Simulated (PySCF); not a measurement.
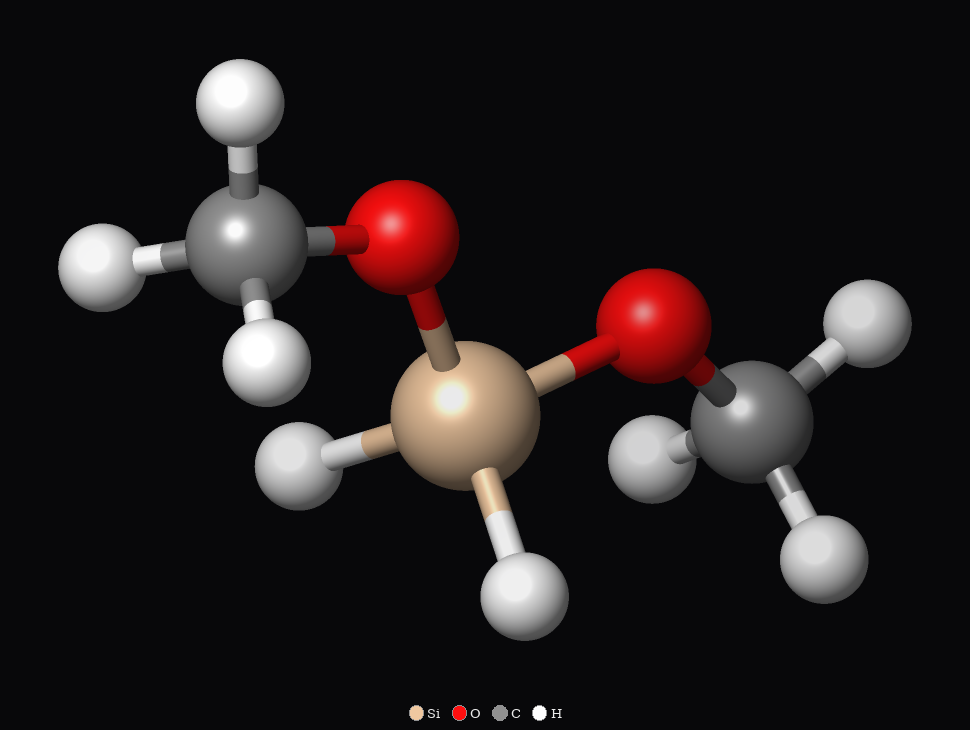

Rendered structure (ball-and-stick style).

The geometry was computed by an optimisation with PBE0-D3(BJ)/def2-SVP. No frequency run is at hand to confirm it as a minimum.

**Which formula does it have?**

C2H8O2Si, 13 atoms: 2 carbon, 8 hydrogen, 2 oxygen and 1 silicon.

**What is its SMILES?**

CO[SiH2]OC

**Name functional groups in it.**

Among them: Si–H bond, Si–O bond.

The PBE0-D3(BJ)/def2-SVP geometry optimisation behind this (13 atoms in its input) took 30 s of wall time on one thread of Arm Neoverse V1, with a peak memory of 0.45 GiB. The host was shared, so the time is rough.
